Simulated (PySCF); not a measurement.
## Saddle-point search of BHO$_{2}$ (part 1 of 4)

System: BHO$_{2}$.
Method: HF/STO-6G, RHF (PySCF 2.14.0).

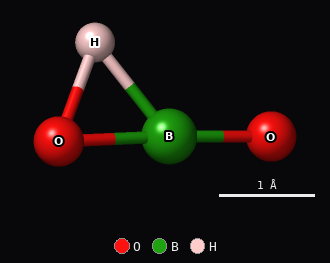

The input geometry (ball-and-stick view, seen at an oblique angle). Bond lengths as drawn: B–H 1.26 Å, B–O 1.21 to 1.32 Å and H–O 1.26 Å.

Input file (job.py):
```python
from pyscf import gto
from pyscf.geomopt.geometric_solver import kernel as optimise

molecule = gto.M(
    atom='O -1.555100 0.523500 0.428500; B -0.423900 0.132000 0.248600; O 0.816700 -0.302000 0.108600; H 0.116589 0.029955 -0.885004',
    verbose=3,
    max_memory=1860,
    basis='sto-6g',
    spin=0,
)

mf = molecule.RHF()
mf = mf.density_fit(auxbasis='cc-pvtz-jkfit')
converged, mol_eq = optimise(mf, maxsteps=60, transition=True, hessian=True)
print('converged:', converged)
print(mol_eq.tostring())

mf.reset(mol_eq)
molecule = mol_eq
mf.kernel()
e_tot = mf.e_tot
print('E(%s) = %.9f' % ('HF', e_tot))
```

Machine: 1 thread of Intel Xeon @ 2.50GHz (Skylake/Cascade Lake), 189 GiB of memory available, shared host.

Run as:
```bash
OMP_NUM_THREADS=1 python job.py
```

The program's output:
```
converged SCF energy = -174.248613831006

#|     Arguments passed to driver run_optimizer():      |#
customengine              <pyscf.geomopt.geometric_solver.PySCFEngine object>
maxiter                   60
transition                True
----------------------------------------------------------
 Transition state optimization requested.
Custom engine selected.
Requested bond order-based connectivity but it is not available in the current engine
Bonds will be generated from interatomic distances less than 1.20 times sum of covalent radii
12 internal coordinates being used (instead of 12 Cartesians)
Internal coordinate system (atoms numbered from 1):
Distance 1-2
Distance 2-3
Distance 2-4
Angle 3-2-4
LinearAngleX 1-2-3
LinearAngleY 1-2-3
Out-of-Plane 2-1-4-3
Translation-X 1-4
Translation-Y 1-4
Translation-Z 1-4
Rotation-A 1-4
Rotation-B 1-4
Rotation-C 1-4
<class 'geometric.internal.Distance'> : 3
<class 'geometric.internal.Angle'> : 1
<class 'geometric.internal.LinearAngle'> : 2
<class 'geometric.internal.OutOfPlane'> : 1
<class 'geometric.internal.TranslationX'> : 1
<class 'geometric.internal.TranslationY'> : 1
<class 'geometric.internal.TranslationZ'> : 1
<class 'geometric.internal.RotationA'> : 1
<class 'geometric.internal.RotationB'> : 1
<class 'geometric.internal.RotationC'> : 1
> ===== Optimization Info: ====
> Job type: Transition state optimization
> Maximum number of optimization cycles: 60
> Initial / maximum trust radius (Angstrom): 0.010 / 0.030
> Convergence Criteria:
> Will converge when all 5 criteria are reached:
>  |Delta-E| < 1.00e-06
>  RMS-Grad  < 3.00e-04
>  Max-Grad  < 4.50e-04
>  RMS-Disp  < 1.20e-03
>  Max-Disp  < 1.80e-03
> === End Optimization Info ===

Geometry optimization cycle 1
Cartesian coordinates (Angstrom)
 Atom        New coordinates             dX        dY        dZ
   O  -1.555100   0.523500   0.428500    0.000000  0.000000  0.000000
   B  -0.423900   0.132000   0.248600    0.000000  0.000000  0.000000
   O   0.816700  -0.302000   0.108600    0.000000  0.000000 -0.000000
   H   0.116589   0.029955  -0.885004    0.000000  0.000000  0.000000

WARN: Mole.unit (angstrom) is changed to Bohr

converged SCF energy = -174.24861383101
--------------- DFRHF_Scanner gradients ---------------
         x                y                z
0 O    -0.0355969053     0.0130701252    -0.0035804227
1 B     0.1300921205    -0.0391760783    -0.0927570448
2 O     0.0181808294    -0.0137888404     0.0895023474
3 H    -0.1126760446     0.0398947935     0.0068351200
----------------------------------------------
cycle 1: E = -174.248613831  dE = -174.249  norm(grad) = 0.226669
>> Using Hessian data provided via params...
>> Initial Cartesian Hessian Eigenvalues
Hessian Eigenvalues:  -7.136e-02 -5.073e-02 -6.857e-03 -2.523e-09  2.509e-09  6.299e-09  5.335e-02
 1.088e-01  1.145e-01  4.624e-01  8.031e-01  2.462e+00    .....    4.624e-01  8.031e-01  2.462e+00

== Summary of harmonic free energy analysis ==
Note: Rotational symmetry is set to 1 regardless of true symmetry
1 Imaginary Frequencies (cm^-1): 595.685i
Note: Free energy does not include contribution from imaginary mode(s)

Free energy contributions calculated at @ 300.00 K:
Zero-point vibrational energy:                                   10.6468 kcal/mol
H   (Trans + Rot + Vib = Tot):   1.4904 +   0.8942 +   0.3010 =   2.6856 kcal/mol
S   (Trans + Rot + Vib = Tot):  37.3155 +  19.6120 +   1.4611 =  58.3886 cal/mol/K
TS  (Trans + Rot + Vib = Tot):  11.1947 +   5.8836 +   0.4383 =  17.5166 kcal/mol

Ground State Electronic Energy    : E0                        =  -174.24861383 au (   -109342.6560 kcal/mol)
Free Energy Correction (Harmonic) : ZPVE + [H-TS]_T,R,V       =    -0.00666783 au (        -4.1841 kcal/mol)
Gibbs Free Energy (Harmonic)      : E0 + ZPVE + [H-TS]_T,R,V  =  -174.25528166 au (   -109346.8401 kcal/mol)

Step    0 : Gradient = 1.133e-01/1.645e-01 (rms/max) Energy = -174.2486138310
Hessian Eigenvalues:  -8.542e-02 -1.227e-03 -3.485e-07 -3.965e-08 -9.592e-09  1.121e-08  2.431e-08
 5.302e-02  1.944e-01  5.789e-01  6.133e-01  1.061e+00    .....    5.789e-01  6.133e-01  1.061e+00

Geometry optimization cycle 2
Cartesian coordinates (Angstrom)
 Atom        New coordinates             dX        dY        dZ
   O  -1.554582   0.522550   0.437956    0.000518 -0.000950  0.009456
   B  -0.428096   0.134735   0.233419   -0.004196  0.002735 -0.015181
   O   0.815196  -0.301693   0.111501   -0.001504  0.000307  0.002901
   H   0.121771   0.027864  -0.882180    0.005182 -0.002091  0.002824
converged SCF energy = -174.247985679404
--------------- DFRHF_Scanner gradients ---------------
         x                y                z
0 O    -0.0328153866     0.0118919712    -0.0013605673
1 B     0.1283452750    -0.0381524959    -0.0976513839
2 O     0.0164581599    -0.0129564919     0.0868717484
3 H    -0.1119880483     0.0392170165     0.0121402028
----------------------------------------------
cycle 2: E = -174.247985679  dE = 0.000628152  norm(grad) = 0.225602
Step    1 : Displace = 9.951e-03/1.599e-02 (rms/max) Trust = 1.000e-02 (=) Grad = 1.128e-01/1.657e-01 (rms/max) E (change) = -174.2479856794 (+6.282e-04) Quality = 1.000
Hessian Eigenvalues:  -8.617e-02 -1.227e-03 -3.478e-07 -3.615e-08 -9.554e-09  1.123e-08  2.432e-08
 5.302e-02  1.933e-01  5.814e-01  6.134e-01  1.061e+00    .....    5.814e-01  6.134e-01  1.061e+00

Geometry optimization cycle 3
Cartesian coordinates (Angstrom)
 Atom        New coordinates             dX        dY        dZ
   O  -1.553227   0.520997   0.451144    0.001355 -0.001552  0.013189
   B  -0.433970   0.138557   0.212268   -0.005875  0.003821 -0.021151
   O   0.812893  -0.301265   0.116449   -0.002303  0.000428  0.004948
   H   0.128594   0.025167  -0.879165    0.006823 -0.002697  0.003015
converged SCF energy = -174.246573927101
--------------- DFRHF_Scanner gradients ---------------
         x                y                z
0 O    -0.0289536781     0.0102711340     0.0015379629
1 B     0.1260233049    -0.0368082852    -0.1039555170
2 O     0.0139635381    -0.0117744817     0.0833490103
3 H    -0.1110331650     0.0383116329     0.0190685438
----------------------------------------------
cycle 3: E = -174.246573927  dE = 0.00141175  norm(grad) = 0.224566
Step    2 : Displace = 1.385e-02/2.228e-02 (rms/max) Trust = 1.414e-02 (+) Grad = 1.123e-01/1.675e-01 (rms/max) E (change) = -174.2465739271 (+1.412e-03) Quality = 0.999
Hessian Eigenvalues:  -8.714e-02 -1.227e-03 -3.476e-07 -3.239e-08 -9.500e-09  1.127e-08  2.434e-08
 5.302e-02  1.908e-01  5.853e-01  6.144e-01  1.061e+00    .....    5.853e-01  6.144e-01  1.061e+00

Geometry optimization cycle 4
Cartesian coordinates (Angstrom)
 Atom        New coordinates             dX        dY        dZ
   O  -1.550239   0.518436   0.469539    0.002988 -0.002561  0.018395
   B  -0.442206   0.143873   0.183090   -0.008235  0.005317 -0.029178
   O   0.809419  -0.300721   0.125189   -0.003473  0.000544  0.008740
   H   0.137314   0.021867  -0.877122    0.008721 -0.003300  0.002043
converged SCF energy = -174.243720469233
--------------- DFRHF_Scanner gradients ---------------
         x                y                z
0 O    -0.0238590554     0.0081419241     0.0052523936
1 B     0.1228453870    -0.0350608513    -0.1114459307
2 O     0.0105983980    -0.0102025679     0.0788766315
3 H    -0.1095847296     0.0371214951     0.0273169057
----------------------------------------------
cycle 4: E = -174.243720469  dE = 0.00285346  norm(grad) = 0.22355
Step    3 : Displace = 1.924e-02/3.078e-02 (rms/max) Trust = 2.000e-02 (+) Grad = 1.118e-01/1.695e-01 (rms/max) E (change) = -174.2437204692 (+2.853e-03) Quality = 0.999
Hessian Eigenvalues:  -8.664e-02 -1.227e-03 -3.474e-07 -3.239e-08 -9.500e-09  1.127e-08  2.434e-08
 5.302e-02  1.885e-01  5.864e-01  6.175e-01  1.062e+00    .....    5.864e-01  6.175e-01  1.062e+00

Geometry optimization cycle 5
Cartesian coordinates (Angstrom)
 Atom        New coordinates             dX        dY        dZ
   O  -1.543906   0.514114   0.494888    0.006333 -0.004323  0.025349
   B  -0.453603   0.151185   0.143278   -0.011397  0.007312 -0.039812
   O   0.804175  -0.300111   0.140962   -0.005244  0.000610  0.015773
   H   0.147623   0.018268  -0.878431    0.010308 -0.003599 -0.001309
converged SCF energy = -174.238296236496
--------------- DFRHF_Scanner gradients ---------------
         x                y                z
0 O    -0.0174283107     0.0054568510     0.0099113634
1 B     0.1183519793    -0.0328137705    -0.1192813397
2 O     0.0061785084    -0.0081881058     0.0736194842
3 H    -0.1071021770     0.0355450252     0.0357504921
----------------------------------------------
cycle 5: E = -174.238296236  dE = 0.00542423  norm(grad) = 0.221994
Step    4 : Displace = 2.677e-02/4.207e-02 (rms/max) Trust = 2.828e-02 (+) Grad = 1.110e-01/1.712e-01 (rms/max) E (change) = -174.2382962365 (+5.424e-03) Quality = 0.998
Hessian Eigenvalues:  -8.459e-02 -1.227e-03 -3.474e-07 -3.233e-08 -9.499e-09  1.127e-08  2.434e-08
 5.302e-02  1.881e-01  5.833e-01  6.240e-01  1.062e+00    .....    5.833e-01  6.240e-01  1.062e+00

Geometry optimization cycle 6
Cartesian coordinates (Angstrom)
 Atom        New coordinates             dX        dY        dZ
   O  -1.534780   0.508750   0.520707    0.009126 -0.005364  0.025819
   B  -0.465509   0.158730   0.102828   -0.011906  0.007545 -0.040450
   O   0.798505  -0.299710   0.161188   -0.005670  0.000401  0.020226
   H   0.156073   0.015686  -0.884026    0.008450 -0.002582 -0.005595
converged SCF energy = -174.231300898927
--------------- DFRHF_Scanner gradients ---------------
         x                y                z
0 O    -0.0115574601     0.0029866786     0.0144000744
1 B     0.1129755608    -0.0304399038    -0.1247730719
2 O     0.0022289727    -0.0064004953     0.0690754049
3 H    -0.1036470733     0.0338537205     0.0412975926
----------------------------------------------
cycle 6: E = -174.231300899  dE = 0.00699534  norm(grad) = 0.219134
Step    5 : Displace = 2.813e-02/4.287e-02 (rms/max) Trust = 3.000e-02 (+) Grad = 1.096e-01/1.711e-01 (rms/max) E (change) = -174.2313008989 (+6.995e-03) Quality = 0.996
Hessian Eigenvalues:  -8.452e-02 -1.227e-03 -3.474e-07 -3.233e-08 -9.499e-09  1.127e-08  2.434e-08
 5.302e-02  1.926e-01  5.786e-01  6.347e-01  1.063e+00    .....    5.786e-01  6.347e-01  1.063e+00

Geometry optimization cycle 7
Cartesian coordinates (Angstrom)
 Atom        New coordinates             dX        dY        dZ
   O  -1.523458   0.502722   0.544984    0.011321 -0.006028  0.024277
   B  -0.477188   0.166041   0.064239   -0.011679  0.007311 -0.038589
   O   0.793865  -0.299980   0.185120   -0.004640 -0.000270  0.023933
   H   0.161070   0.014672  -0.893647    0.004997 -0.001013 -0.009621
converged SCF energy = -174.223138298099
--------------- DFRHF_Scanner gradients ---------------
         x                y                z
0 O    -0.0065941361     0.0008674553     0.0185813662
1 B     0.1060659668    -0.0277285202    -0.1276429428
2 O    -0.0006468340    -0.0050511866     0.0651808430
3 H    -0.0988249967     0.0319122515     0.0438807336
----------------------------------------------
cycle 7: E = -174.223138298  dE = 0.0081626  norm(grad) = 0.213742
Step    6 : Displace = 2.804e-02/4.105e-02 (rms/max) Trust = 3.000e-02 (=) Grad = 1.069e-01/1.683e-01 (rms/max) E (change) = -174.2231382981 (+8.163e-03) Quality = 0.997
Hessian Eigenvalues:  -9.049e-02 -1.227e-03 -3.473e-07 -3.224e-08 -9.498e-09  1.127e-08  2.434e-08
 5.302e-02  2.027e-01  5.733e-01  6.484e-01  1.063e+00    .....    5.733e-01  6.484e-01  1.063e+00

Geometry optimization cycle 8
Cartesian coordinates (Angstrom)
 Atom        New coordinates             dX        dY        dZ
   O  -1.510563   0.496332   0.566752    0.012896 -0.006390  0.021768
   B  -0.488424   0.172964   0.028413   -0.011236  0.006923 -0.035826
   O   0.792362  -0.301721   0.213308   -0.001504 -0.001741  0.028187
   H   0.160914   0.015880  -0.907776   -0.000156  0.001208 -0.014130
converged SCF energy = -174.213947199016
--------------- DFRHF_Scanner gradients ---------------
         x                y                z
0 O    -0.0024128573    -0.0009242218     0.0221926150
1 B     0.0963540015    -0.0242683869    -0.1273476366
2 O    -0.0020268783    -0.0042491661     0.0614128876
3 H    -0.0919142659     0.0294417748     0.0437421340
----------------------------------------------
cycle 8: E = -174.213947199  dE = 0.0091911  norm(grad) = 0.20399
Step    7 : Displace = 2.801e-02/3.831e-02 (rms/max) Trust = 3.000e-02 (=) Grad = 1.020e-01/1.615e-01 (rms/max) E (change) = -174.2139471990 (+9.191e-03) Quality = 0.999
Hessian Eigenvalues:  -1.066e-01 -1.227e-03 -3.473e-07 -3.207e-08 -9.495e-09  1.127e-08  2.434e-08
 5.302e-02  2.159e-01  5.661e-01  6.574e-01  1.063e+00    .....    5.661e-01  6.574e-01  1.063e+00

Geometry optimization cycle 9
Cartesian coordinates (Angstrom)
 Atom        New coordinates             dX        dY        dZ
   O  -1.498119   0.490512   0.583471    0.012443 -0.005820  0.016719
   B  -0.498327   0.178922  -0.001540   -0.009903  0.005958 -0.029953
   O   0.798318  -0.306486   0.245762    0.005956 -0.004766  0.032455
   H   0.152416   0.020508  -0.926997   -0.008497  0.004628 -0.019221
converged SCF energy = -174.204315393255
--------------- DFRHF_Scanner gradients ---------------
         x                y                z
0 O     0.0005023524    -0.0021323402     0.0242288010
1 B     0.0827785809    -0.0198150258    -0.1222147651
2 O    -0.0009118792    -0.0042831921     0.0569105856
3 H    -0.0823690541     0.0262305580     0.0410753786
----------------------------------------------
cycle 9: E = -174.204315393  dE = 0.00963181  norm(grad) = 0.187593
Step    8 : Displace = 2.770e-02/3.429e-02 (rms/max) Trust = 3.000e-02 (=) Grad = 9.380e-02/1.489e-01 (rms/max) E (change) = -174.2043153933 (+9.632e-03) Quality = 0.986
Hessian Eigenvalues:  -1.326e-01 -1.227e-03 -3.460e-07 -2.663e-08 -9.369e-09  1.133e-08  2.436e-08
 5.302e-02  2.238e-01  5.507e-01  6.380e-01  1.063e+00    .....    5.507e-01  6.380e-01  1.063e+00

Geometry optimization cycle 10
Cartesian coordinates (Angstrom)
 Atom        New coordinates             dX        dY        dZ
   O  -1.489954   0.486978   0.590918    0.008165 -0.003534  0.007447
   B  -0.505071   0.182820  -0.020220   -0.006744  0.003898 -0.018680
   O   0.816729  -0.315836   0.279585    0.018411 -0.009350  0.033823
   H   0.132584   0.029494  -0.949588   -0.019833  0.008986 -0.022590
converged SCF energy = -174.195691414066
--------------- DFRHF_Scanner gradients ---------------
         x                y                z
0 O     0.0015394824    -0.0023839557     0.0228012339
1 B     0.0663188553    -0.0148696088    -0.1104120704
2 O     0.0034404546    -0.0053572700     0.0509045351
3 H    -0.0712987923     0.0226108345     0.0367063015
----------------------------------------------
cycle 10: E = -174.195691414  dE = 0.00862398  norm(grad) = 0.164049
Step    9 : Displace = 2.779e-02/4.082e-02 (rms/max) Trust = 3.000e-02 (=) Grad = 8.202e-02/1.297e-01 (rms/max) E (change) = -174.1956914141 (+8.624e-03) Quality = 0.965
Hessian Eigenvalues:  -1.479e-01 -1.227e-03 -3.431e-07 -1.891e-08 -8.925e-09  1.146e-08  2.440e-08
 5.302e-02  2.128e-01  4.985e-01  5.998e-01  1.062e+00    .....    4.985e-01  5.998e-01  1.062e+00
```

Timing: the PySCF run behind this (4 atoms in its input) took 26 s on one thread of Intel Xeon at 2.5 GHz (Skylake/Cascade Lake). The machine was shared with other jobs.
